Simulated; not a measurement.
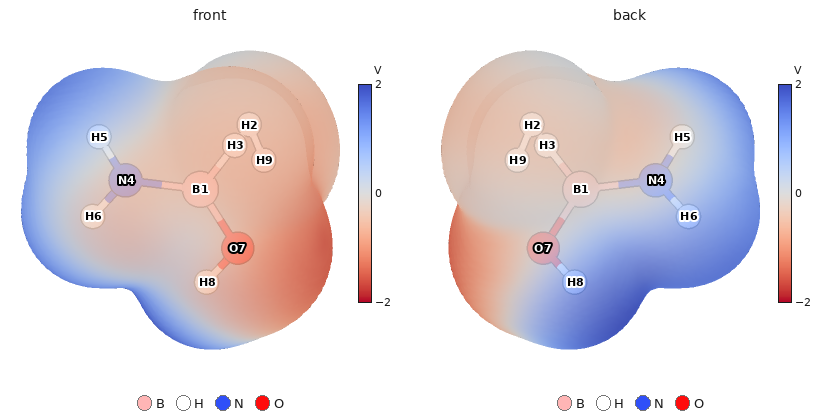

BH4NO···H2. The electrostatic potential painted on the density surface at 0.001 e/bohr³, seen from the front and from behind; the colour scale runs from red (negative) to blue (positive).

Not at a stationary point (largest force 1.9 eV/Å).

The calculation used an electronic-structure code, RKS PBE/def2-SVP.

Input file:

```
crystal:
  periodic: [false, false, false]
  atoms:
    - { symbol: B, position_ang: [0.0, 0.0, 0.0] }
    - { symbol: H, position_ang: [0.0, 0.0, 1.54] }
    - { symbol: H, position_ang: [1.0305, 0.0, -0.595] }
    - { symbol: "N", position_ang: [-1.3423, 0.0, -0.775] }
    - { symbol: H, position_ang: [-2.0112, -0.8164, -0.6764] }
    - { symbol: H, position_ang: [-1.5914, 0.8164, -1.4036] }
    - { symbol: O, position_ang: [-0.2139, 1.6086, 0.5392] }
    - { symbol: H, position_ang: [-1.1525, 1.9139, 0.3252] }
    - { symbol: H, position_ang: [-0.1135, 0.8538, 1.537] }
basis:
  gaussian: { orbitals: def2-SVP }
hamiltonian:
  xc: pbe
relax:
  f_tol: 0.15
  max_steps: 25
  restrain:
    - { distance: [0, 6], at: 1.41, k: 30.0 }
    - { distance: [8, 1], at: 0.66, k: 30.0 }
    - { distance: [0, 1], at: 2.39, k: 30.0 }
    - { distance: [8, 6], at: 2.21, k: 30.0 }
output:
  orbitals: {}
```

Command:

```sh
dft run input.yaml --threads 2 --pin off --max-ram 3072MiB --backend cpu --events-out ev --progress --plain --runs-dir out
```

The fields are those of the run's last geometry, not of the input's.

Q: Where is the surface potential most negative and most positive?

A: The most negative region (about −1.5 V, or −35 kcal/mol for a unit charge) lies over O7, the most positive (about +1.9 V, or +44 kcal/mol for a unit charge) over H8. O7 is a likely acceptor of a hydrogen bond.

The PBE/def2-SVP relaxation behind this (9 atoms in its input) took 18 s of wall time on 2 threads of Intel Xeon Platinum 8259CL (Skylake/Cascade Lake), with a peak memory of 0.16 GiB. The host was shared with other jobs. The program was a development build.
